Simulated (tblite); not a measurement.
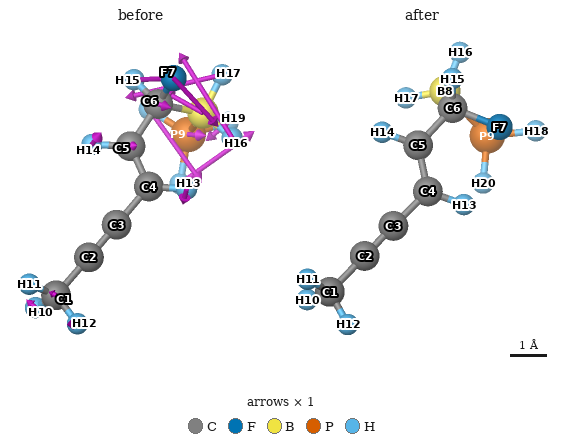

The structure of C6H11BFP before (left) and after (right) a relaxation, at one scale. The purple arrows give the displacements, at their true length.

A ball-and-stick model, seen from a free direction.

These are results of GFN2-xTB geometry optimisation, gas phase (tblite 0.8.0), not measurements. 

Q: Describe what moved and what it gained.

A: Over 292 geometry steps the energy falls by 1.107 eV. The largest move after the best rigid fit is that of H16, 3.09 Å. By element the largest moves are H 3.09 Å, F 2.06 Å, B 1.35 Å, P 0.65 Å, C 0.42 Å. Among the contacts that change: F7–P9 4.081 → 2.514 Å, C6–B8 1.579 → 1.659 Å, C6–F7 1.376 → 1.425 Å, B8–P9 1.887 → 1.926 Å. Bond angles that change, for instance: C6–B8–P9 114.1° → 98.7°, B8–P9–H19 105.7° → 119.8°, H18–P9–H20 110.7° → 99.0°. Among other motions, groups turn about C6–B8 by about 160°, C5–C6 by about 60°. Cost: 4.3 s on 1 thread of Arm Neoverse N1 (shared host).
